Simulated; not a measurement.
# Simulated STM of Ag(110)-(2x1)-O added row, part 2 of 3

What would an STM show on Ag(110)-(2x1)-O added row at several biases?

Plane-wave DFT, LDA, built-in PAW (the session's first sound run).

So far, work function, upper face (eV): step 2 (relaxation) 5.14.

### 3. Band densities for the images

This step: plane-wave DFT, LDA, built-in PAW; Tersoff-Hamann images.

In the Tersoff-Hamann model the current follows the density of the states between the Fermi level and the bias, at the tip's place. That density is a faint tail, so the mesh is dense, empty bands are added and converged tightly, and narrow windows give the spectrum.

Contents of input.yaml:

```yaml
crystal:
  lattice:
    - [4.09, 0.0, 0.0]
    - [0.0, 5.7841334701, 0.0]
    - [0.0, 0.0, 22.8841334701]
  atoms:
    - { symbol: Ag, position: [0.0, 0.0, 0.3714363933] }
    - { symbol: Ag, position: [0.0, 0.5, 0.3714363933] }
    - { symbol: Ag, position: [0.5, 0.25, 0.4346257367] }
    - { symbol: Ag, position: [0.5, 0.75, 0.4346257367] }
    - { symbol: Ag, position: [0.0, 0.0, 0.4929667162] }
    - { symbol: Ag, position: [0.0, 0.5, 0.4947663336] }
    - { symbol: Ag, position: [0.5, 0.2601496032, 0.5531710908] }
    - { symbol: Ag, position: [0.5, 0.7398503968, 0.5531710908] }
    - { symbol: Ag, position: [0.0, 0.0, 0.6159453196] }
    - { symbol: O, position: [0.5, 0.0, 0.6236425363] }
kpoints:
  mp_grid: { grid: [14, 10, 1] }
hamiltonian:
  xc: lda
scf:
  occupations: { method: fermi_dirac, width: 0.05 }
  convergence: { dr2_threshold: 1.0e-09 }
  n_extra_bands: 22
efield:
  axis: 3
  dipole_correction: true
  ramp_position: 0.97
  ramp_width: 0.06
output:
  band_densities:
    - { e_range: [-0.1, 0] }
    - { e_range: [-0.5, 0] }
    - { e_range: [-1.0, 0] }
    - { e_range: [0, 0.1] }
    - { e_range: [0, 0.5] }
    - { e_range: [0, 1.0] }
    - { e_range: [-2.0, -1.8] }
    - { e_range: [-1.8, -1.6] }
    - { e_range: [-1.6, -1.4] }
    - { e_range: [-1.4, -1.2] }
    - { e_range: [-1.2, -1.0] }
    - { e_range: [-1.0, -0.8] }
    - { e_range: [-0.8, -0.6] }
    - { e_range: [-0.6, -0.4] }
    - { e_range: [-0.4, -0.2] }
    - { e_range: [-0.2, 0.0] }
    - { e_range: [0.0, 0.2] }
    - { e_range: [0.2, 0.4] }
    - { e_range: [0.4, 0.6] }
    - { e_range: [0.6, 0.8] }
    - { e_range: [0.8, 1.0] }
    - { e_range: [1.0, 1.2] }
    - { e_range: [1.2, 1.4] }
    - { e_range: [1.4, 1.6] }
    - { e_range: [1.6, 1.8] }
    - { e_range: [1.8, 2.0] }
  band_residual_tolerance: 0.0001
  dos: { projected: true, e_range: [-5, 4] }
  write_potential: true
  write_density: true
  volumetric_format: npy
```

The run is started by

```bash
$ dft run input.yaml --threads 4 --pin off --max-ram 6144MiB --backend cpu --events-out ev --progress --plain --runs-dir out
```

Numbers of over 12 decimals in the logs are rounded to 6 here.

Log:

```text
[...]
Crystal: 10 atoms, lattice volume = 541.372 Å³
Basis set: ecut = 420 eV, 10535 PW (Γ)
Bands: 111, of which v1, the nominal top of the filled ones, is band 89 counted from 1 (88 counted from 0)
Symmetry: 4 space group operations
[...]
k-points: 48 of 140
[...]
SCF iter   1: F=—  HF=-67672.730306 eV  |F-HF|=—  |Δ(HF+E_count)|=         —  Δρ=8.87e-3  dr2=5.82e-1  ethr=1.77e-3  p=-0.111 e·Å  D=-3.72e-2 V/Å  ΔV_dip=0.85 eV  dr2_dipole=7.19e-2  V_vac-E_F(+/−)=5.24/4.38 eV  ⟨swp⟩=7.6  Hψ=22628  notcnv=0  defer=331
[...]
SCF iter  10: F=-67672.644030 eV  HF=-67672.644030 eV  |F-HF|=1.86e-8  |Δ(HF+E_count)|=   5.98e-8  Δρ=4.35e-7  dr2=9.99e-10  ethr=1.00e-12  p=-0.087 e·Å  D=-2.91e-2 V/Å  ΔV_dip=0.67 eV  dr2_dipole=1.89e-12  V_vac-E_F(+/−)=5.15/4.48 eV  ⟨swp⟩=21.8  Hψ=28573  notcnv=0
SCF 1 converged in 10 iterations: F = -67672.644030 eV  dr2 = 9.99e-10
[...]
SCF converged after 10 iterations
Free energy (F): -67672.644030 eV
[...]
Internal energy: -67672.621536 eV  (E = F + TS)
E sigma→0 (E₀):  -67672.632783 eV
Entropy (-TS):   -0.022494 eV (-2.249 meV/atom)
Fermi energy:    1.518233 eV
Dipole field:    D = -0.029116 V/Å  (p = -0.087108 e·Å, saw-weighted, corrected)
Work function:   Φ+ = 5.1503 eV   Φ− = 4.4840 eV
[...]
--- Band table (eV; the first three rows and the last of 48) ---
  k-point 0: bands = [... 85 lower, -0.4151, -0.2017, 1.3013, 1.4215, 1.7686, 2.9696, 3.2146, 3.6748, ... 18 higher]
  k-point 1: bands = [... 85 lower, -0.5213, -0.2125, 0.5973, 1.5852, 2.1979, 2.6636, 3.6832, 3.8043, ... 18 higher]
  k-point 2: bands = [... 85 lower, -0.7656, -0.3932, 0.1192, 1.5015, 1.9115, 3.6476, 3.7835, 4.0002, ... 18 higher]
  k-point 47: bands = [... 85 lower, 0.0850, 0.3633, 0.4913, 0.9349, 2.0463, 2.5551, 2.6017, 3.1214, ... 18 higher]
--- Band densities, each state counted as filled ---
  window                                       electrons  max residual (eV)  cut levels
  e_range: [-0.1, 0]                            0.328571             2.3e-6           0
  e_range: [-0.5, 0]                            1.142857             2.3e-6           0
  e_range: [-1, 0]                              2.485714             2.3e-6           0
  e_range: [0, 0.1]                             0.228571             1.0e-5           0
  e_range: [0, 0.5]                             1.428571             4.8e-5           0
  e_range: [0, 1]                               3.042857             4.8e-5           0
  e_range: [-2, -1.8]                           1.100000             2.2e-6           0
  e_range: [-1.8, -1.6]                         0.757143             2.6e-6           0
  e_range: [-1.6, -1.4]                         1.142857             2.4e-6           0
  e_range: [-1.4, -1.2]                         1.028571             2.0e-6           0
  e_range: [-1.2, -1]                           0.642857             1.9e-6           0
  e_range: [-1, -0.8]                           0.442857             2.0e-6           0
  e_range: [-0.8, -0.6]                         0.557143             2.1e-6           0
  e_range: [-0.6, -0.4]                         0.514286             1.9e-6           0
  e_range: [-0.4, -0.2]                         0.300000             2.3e-6           0
  e_range: [-0.2, 0]                            0.671429             2.3e-6           0
  e_range: [0, 0.2]                             0.642857             3.6e-5           0
  e_range: [0.2, 0.4]                           0.442857             4.8e-5           0
  e_range: [0.4, 0.6]                           0.757143             4.1e-5           0
  e_range: [0.6, 0.8]                           0.414286             4.2e-5           0
  e_range: [0.8, 1]                             0.785714             2.7e-5           0
  e_range: [1, 1.2]                             0.528571             2.7e-5           0
  e_range: [1.2, 1.4]                           0.642857             2.4e-5           0
  e_range: [1.4, 1.6]                           0.500000             2.2e-5           0
  e_range: [1.6, 1.8]                           0.814286             3.4e-5           0
  e_range: [1.8, 2]                             0.314286             2.3e-5           0
```

Run time: 2.3 min. Hardware: 4 threads of Arm Neoverse V1, shared host; peak memory 3.3 GiB.

Reading the cycles: dr2 is the Hartree energy of the density residual (eV), the measure of convergence; HF is the Harris–Foulkes estimate of the energy, which meets the free energy F at convergence.

Numbers from this step:

- energy at zero smearing: -67672.6328 eV
- work function, upper face: 5.150 eV
- dipole along the normal: -0.08711 e·Å
- decay constant at -0.1 V: 1.345 Å⁻¹
- decay constant at -0.5 V: 1.346 Å⁻¹
- decay constant at -1 V: 1.381 Å⁻¹
- decay constant at +0.1 V: 1.179 Å⁻¹
- decay constant at +0.5 V: 1.183 Å⁻¹
- decay constant at +1 V: 1.164 Å⁻¹
- step between the vacuum levels: 0.6663 eV

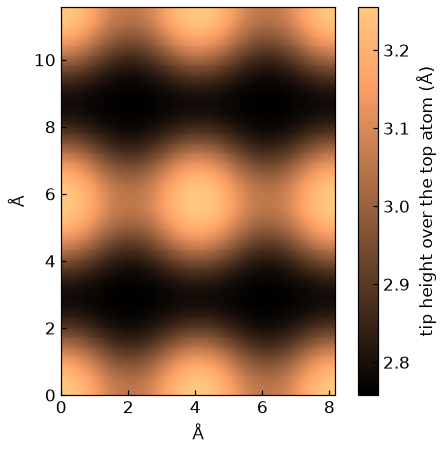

Tip height over the top atom over a1 and a2. Constant current at the density 1.661e-06 e/Å^3, sample bias +0.1 V. The cell is repeated, with its origin at the lower left corner.

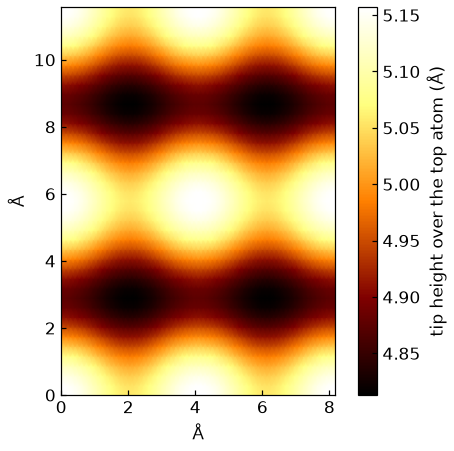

Tip height over the top atom over a1 and a2. Constant current at the density 1.530e-07 e/Å^3, sample bias +0.5 V. The cell is repeated, with its origin at the lower left corner.

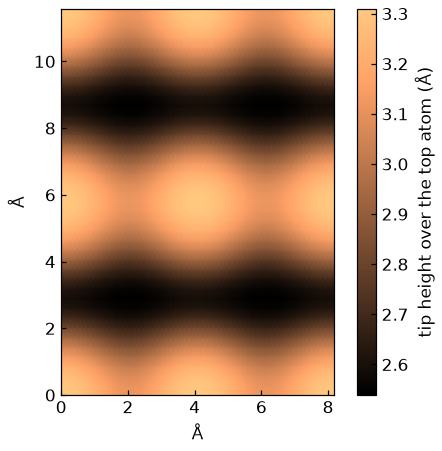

Tip height over the top atom over a1 and a2. Constant current at the density 4.080e-05 e/Å^3, sample bias +1 V. The cell is repeated, with its origin at the lower left corner.

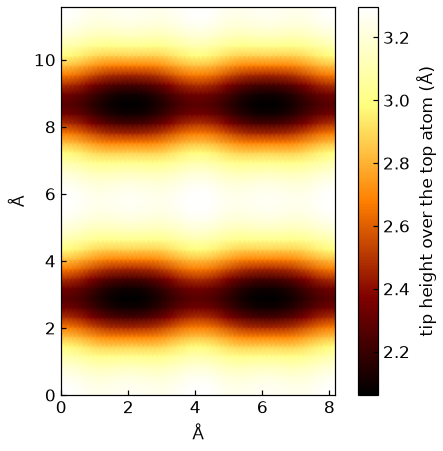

Tip height over the top atom over a1 and a2. Constant current at the density 9.646e-06 e/Å^3, sample bias -1 V. The cell is repeated, with its origin at the lower left corner.

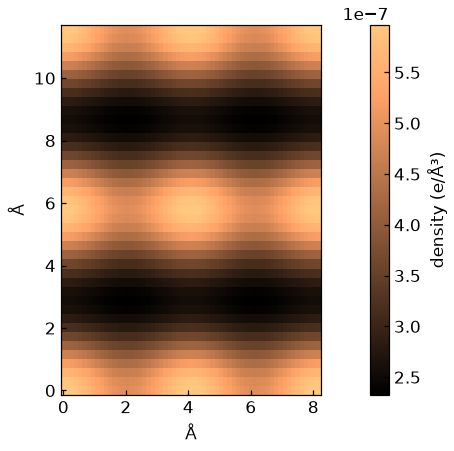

Density over a1 and a2. Constant height 5 Å over the top atom, sample bias +1 V. The cell is repeated, with its origin at the lower left corner.

Table of local density of states 4 A over the top atom by energy, zero at the Fermi level; values in e/(Å³ eV):

```
energy (eV)  mean over the cell  over O (atom 10)  over Ag (atom 9)
      -1.90              2.4e-6            3.3e-6            6.0e-6
      -1.70              1.4e-6            1.9e-6            3.9e-6
      -1.50              1.0e-6            1.7e-6            2.4e-6
      -1.30              8.3e-7            2.2e-6            9.5e-7
      -1.10              3.2e-7            8.5e-7            4.3e-7
      -0.90              2.1e-7            6.6e-7            2.3e-7
      -0.70              5.3e-7            1.5e-6            7.7e-7
      -0.50              7.1e-7            1.2e-6            1.7e-6
      -0.30              4.9e-7            9.4e-7            9.4e-7
      -0.10              1.0e-6            9.7e-7            2.7e-6
      -0.05              1.0e-6            9.3e-7            2.7e-6
       0.05              1.6e-6            1.8e-6            2.4e-6
       0.10              2.5e-6            2.5e-6            4.8e-6
       0.30              3.2e-6            3.7e-6            5.3e-6
       0.50              5.1e-6            6.0e-6            9.6e-6
       0.70              3.6e-6            5.3e-6            5.8e-6
       0.90              5.5e-6            7.9e-6            1.0e-5
       1.10              4.9e-6            7.8e-6            7.8e-6
       1.30              4.0e-6            5.3e-6            8.9e-6
       1.50              2.7e-6            4.7e-6            4.2e-6
       1.70              8.0e-6            1.2e-5            1.5e-5
       1.90              2.5e-6            4.6e-6            5.3e-6
```

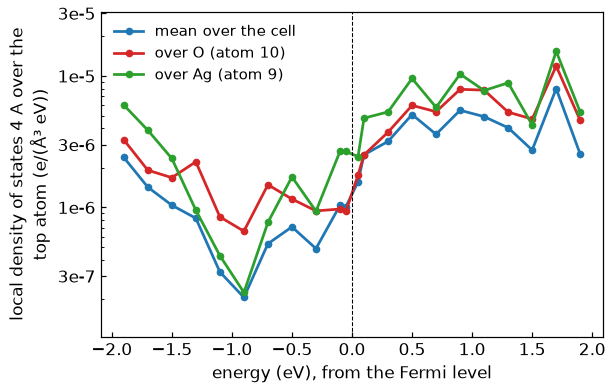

Local density of states 4 A over the top atom against energy.

States from -1 to 0 eV. Table of planar mean of the window's density by height over the top atom:

```
height over the top atom (Å)  planar mean of the window's density (e/Å³)
                        1.50                                      6.6e-4
                        1.75                                      3.3e-4
                        2.00                                      1.6e-4
                        2.25                                      8.0e-5
                        2.50                                      3.9e-5
                        2.75                                      1.9e-5
                        3.00                                      9.6e-6
                        3.25                                      4.8e-6
                        3.50                                      2.4e-6
                        3.75                                      1.2e-6
                        4.00                                      5.9e-7
                        4.25                                      3.0e-7
                        4.50                                      1.5e-7
                        4.75                                      7.6e-8
                        5.00                                      3.9e-8
                        5.25                                      2.0e-8
                        5.50                                      1.0e-8
                        5.75                                      5.2e-9
                        6.00                                      2.7e-9
                        6.25                                      1.4e-9
                        6.50                                     7.5e-10
                        6.75                                     4.0e-10
                        7.00                                     2.2e-10
```

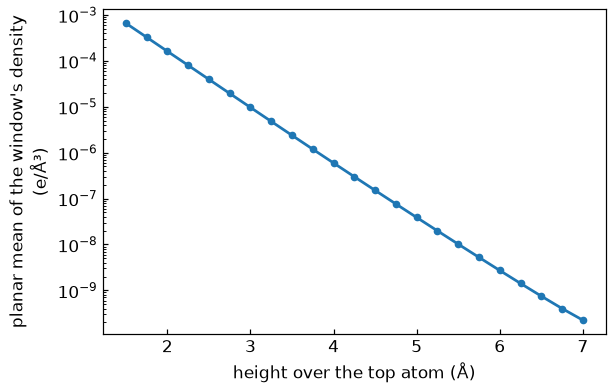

Planar mean of the window's density against height over the top atom.

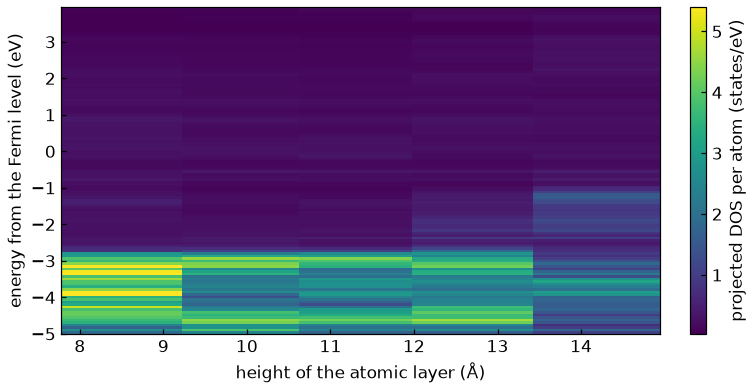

Projected DOS per atom over height of the atomic layer and energy from the Fermi level. Layers: Ag2 Ag2 Ag2 Ag2 AgO from below.

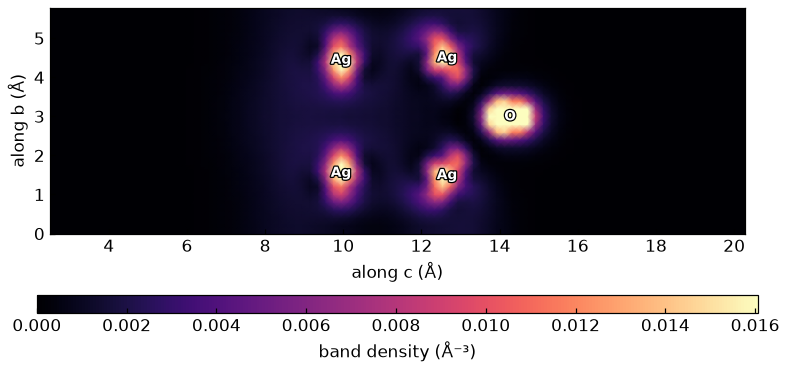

Band density in the cb plane at fractional x = 0.500, with atoms of Ag and O within 0.2 Å of it. The map starts off the cell's origin, so that atoms lie inside it. The far vacuum is left out of the map.

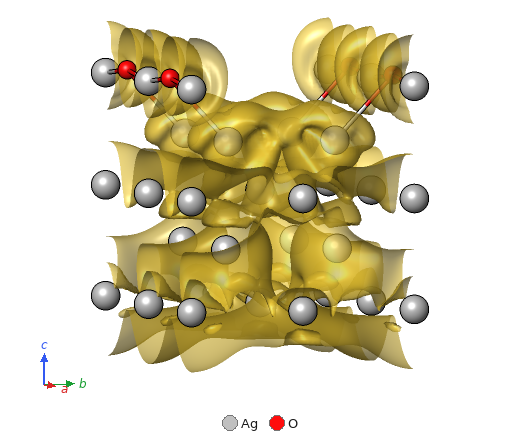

Surface of band density = 0.0015 Å⁻³, which holds about 70 % of the integral of its size. 2×1×1 cells are drawn.

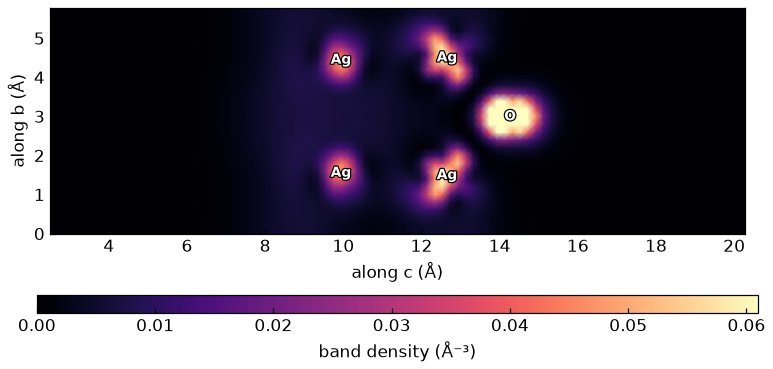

Band density in the cb plane at fractional x = 0.500, with atoms of Ag and O within 0.2 Å of it. The map starts off the cell's origin, so that atoms lie inside it. The far vacuum is left out of the map.

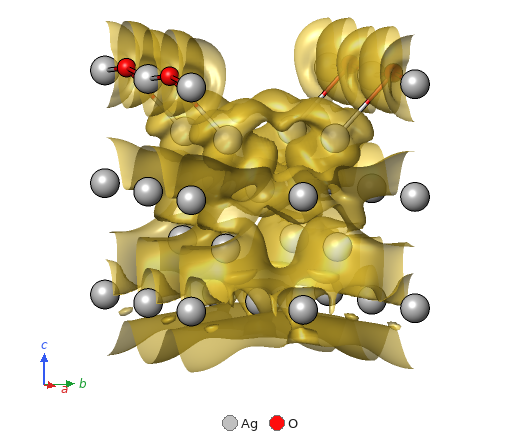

Surface of band density = 0.0052 Å⁻³, which holds about 70 % of the integral of its size. 2×1×1 cells are drawn.

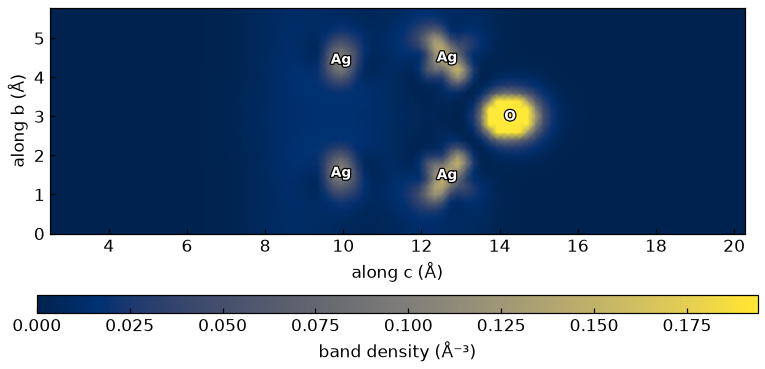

Band density in the cb plane at fractional x = 0.500, with atoms of Ag and O within 0.2 Å of it. The map starts off the cell's origin, so that atoms lie inside it. The far vacuum is left out of the map.

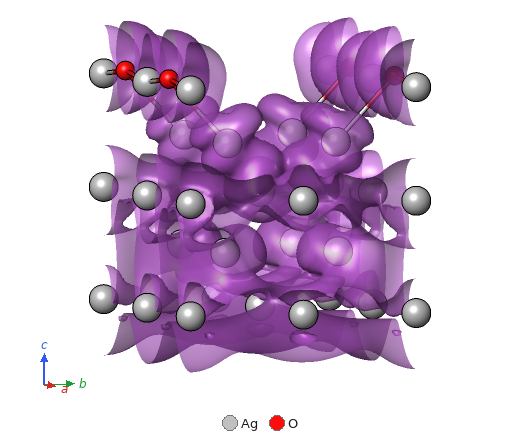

Surface of band density = 0.011 Å⁻³, which holds about 70 % of the integral of its size. 2×1×1 cells are drawn.

By hand: a state at energy E under a flat barrier decays with κ = 0.512 √(barrier in eV) Å⁻¹. For the window at +0.1 V the mean barrier is 5.15 − (+0.05) = 5.10 eV, so κ = 1.16 Å⁻¹ for states at the zone centre; the fit gives 1.18 Å⁻¹. It is larger, as for states with momentum along the surface, which decay faster.

Over the biases and setpoints the corrugation runs from 0.22 to 1.2 Å.

### 4. The same run with other settings

A run with a changed input: it repeats the earlier run that gave the images with kpoints.mp_grid.grid from [14, 10, 1] to [4, 3, 1]; its output block differs too.

input.yaml, the sections that differ from step 3:

```yaml
kpoints:
  mp_grid: { grid: [4, 3, 1] }
output:
  band_densities: [{ e_range: [-0.5, 0] }, { e_range: [0, 0.5] }]
  write_potential: true
  write_density: true
  volumetric_format: npy
# crystal, hamiltonian, scf, efield: as in step 3
```

Log:

```text
[...]
Crystal: 10 atoms, lattice volume = 541.372 Å³
Basis set: ecut = 420 eV, 10535 PW (Γ)
Bands: 111, of which v1, the nominal top of the filled ones, is band 89 counted from 1 (88 counted from 0)
Symmetry: 4 space group operations
[...]
k-points: 6 of 12
[...]
SCF iter   1: F=—  HF=-67672.558332 eV  |F-HF|=—  |Δ(HF+E_count)|=         —  Δρ=9.59e-3  dr2=6.98e-1  ethr=1.77e-3  p=-0.111 e·Å  D=-3.72e-2 V/Å  ΔV_dip=0.85 eV  dr2_dipole=8.30e-2  V_vac-E_F(+/−)=5.08/4.23 eV  ⟨swp⟩=7.8  Hψ=2830  notcnv=0  defer=24
[...]
SCF iter  13: F=-67672.456664 eV  HF=-67672.456664 eV  |F-HF|=2.30e-9  |Δ(HF+E_count)|=   7.52e-9  Δρ=3.28e-7  dr2=9.81e-10  ethr=1.00e-12  p=-0.082 e·Å  D=-2.75e-2 V/Å  ΔV_dip=0.63 eV  dr2_dipole=2.48e-12  V_vac-E_F(+/−)=5.01/4.39 eV  ⟨swp⟩=16.3  Hψ=3078  notcnv=0
SCF 1 converged in 13 iterations: F = -67672.456664 eV  dr2 = 9.81e-10
[...]
SCF converged after 13 iterations
Free energy (F): -67672.456664 eV
[...]
Internal energy: -67672.407200 eV  (E = F + TS)
E sigma→0 (E₀):  -67672.431932 eV
Entropy (-TS):   -0.049464 eV (-4.946 meV/atom)
Fermi energy:    1.646998 eV
Dipole field:    D = -0.027464 V/Å  (p = -0.082167 e·Å, saw-weighted, corrected)
Work function:   Φ+ = 5.0145 eV   Φ− = 4.3860 eV
[...]
--- Band table (eV; the first three rows and the last of 6) ---
  k-point 0: bands = [... 85 lower, -0.4289, -0.2299, 1.2821, 1.3945, 1.7365, 2.9355, 3.1984, 3.6570, ... 18 higher]
  k-point 1: bands = [... 85 lower, -0.8662, -0.7392, 0.0175, 1.0168, 2.1532, 3.3916, 4.2310, 5.0478, ... 18 higher]
  k-point 2: bands = [... 85 lower, 0.0227, 0.1875, 1.6380, 1.7505, 1.7977, 2.4500, 3.8411, 3.8979, ... 18 higher]
  k-point 5: bands = [... 85 lower, 0.3020, 0.3754, 0.7506, 1.1522, 1.8689, 1.9993, 2.9915, 3.7584, ... 18 higher]
--- Band densities, each state counted as filled ---
  window                                       electrons  max residual (eV)  cut levels
  e_range: [-0.5, 0]                            1.000000             4.5e-6           0
  e_range: [0, 0.5]                             2.500000             2.8e-5           0
```

Run time: 15 s. Hardware: 4 threads; peak memory 1.4 GiB.

```
                                    quantity  this run  earlier run  difference
              work function, upper face (eV)     5.015        5.150       -0.14
              work function, lower face (eV)     4.386        4.484      -0.098
               dipole along the normal (e·Å)  -0.08217     -0.08711      0.0049
              decay constant at -0.5 V (Å⁻¹)     1.207        1.346       -0.14
corrugation at -0.5 V, setpoint from 3 Å (Å)    0.3200        1.107       -0.79
              decay constant at +0.5 V (Å⁻¹)     1.269        1.183       0.086
corrugation at +0.5 V, setpoint from 3 Å (Å)     1.244       0.7619        0.48
```

What moves beyond 0.01 in its unit (for the dipole 0.5 % and 5e-5 e·Å, for corrugations under 0.1 Å a tenth of their size): corrugation at -0.5 V, setpoint from 3 Å (-0.787 Å), corrugation at +0.5 V, setpoint from 3 Å (+0.482 Å), decay constant at -0.5 V (-0.139 Å⁻¹), work function, upper face (-0.136 eV) and dipole along the normal (+0.00494 e·Å), among others.

The change shows in the results, which are not taken further.

[end of part 2 of 3]

[Logs are printed without paths, hosts, clocks, repeated set-up lines and the standing remarks that a program may print on its own settings, such as how far it seeks lower states.]

[Hosts, paths, dates, database ids (printed as entryN), source tags and the programs' standing remarks are cut or masked in the printed files.]
